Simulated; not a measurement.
LaCo2B2 (5 atoms in the cell), run with an electronic-structure code.

```
crystal:
  lattice:
    - [-1.7985788348, 1.7985788348, 5.1327220262]
    - [1.7985788348, -1.7985788348, 5.1327220262]
    - [1.7985788348, 1.7985788348, -5.1327220262]
  atoms:
    - { symbol: La, position: [0.0, 0.0, 0.0] }
    - { symbol: Co, position: [0.75, 0.25, 0.5], spin: 1.5 }
    - { symbol: Co, position: [0.25, 0.75, 0.5], spin: 1.5 }
    - { symbol: B, position: [0.332932679, 0.332932679, 0.0] }
    - { symbol: B, position: [0.667067321, 0.667067321, 0.0] }
basis:
  ecutwfc: 420
  ecutrho_ratio: 4
kpoints:
  mp_grid: { grid: [10, 10, 10] }
hamiltonian:
  xc: pbe
scf:
  occupations: { method: gaussian, width: 0.05 }
  max_iter: 5
output:
  forces: true
  stress: true
magnetization:
  spin_polarized: true
```

Command:
```bash
dft run input.yaml --threads 4 --pin off --max-ram 8192MiB --backend cpu --events-out ev --progress --plain --runs-dir out
```

**Will this run converge, and how?**

It did not converge: it stopped after 5 iterations. The residual goes from 40 at the first step to 0.1 at the last. The net moment goes from 0.8 to 0.0 μB per cell, though in an unconverged run this needn't be final. The input holds a fault, too few SCF iterations: scf.max_iter set to 5.

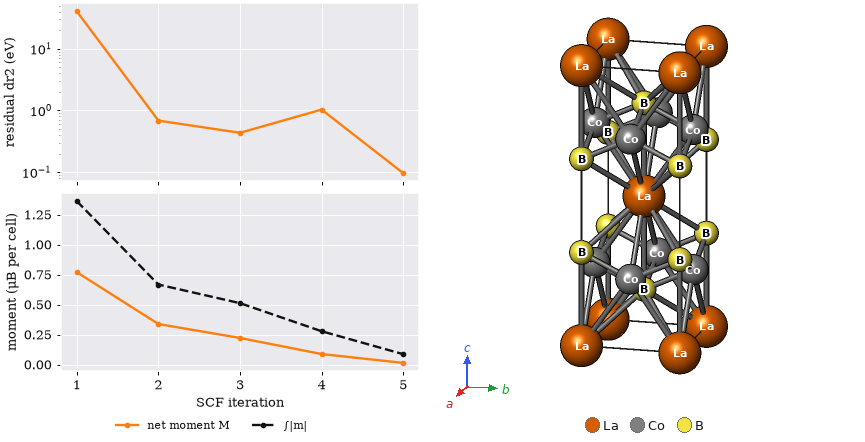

Beside the plot: the structure in its conventional cell.

SCF iterations of a calculation: density residual dr2, magnetic moments. dr2 is the charge part; the magnetisation has a residual of its own.

The run behind this (5 atoms in its input) lasted 6 s of wall time on 4 threads of Intel Xeon Platinum 8488C (Sapphire Rapids), with a peak memory of 0.65 GiB. The host was shared, so the time is rough. The program was a development build.
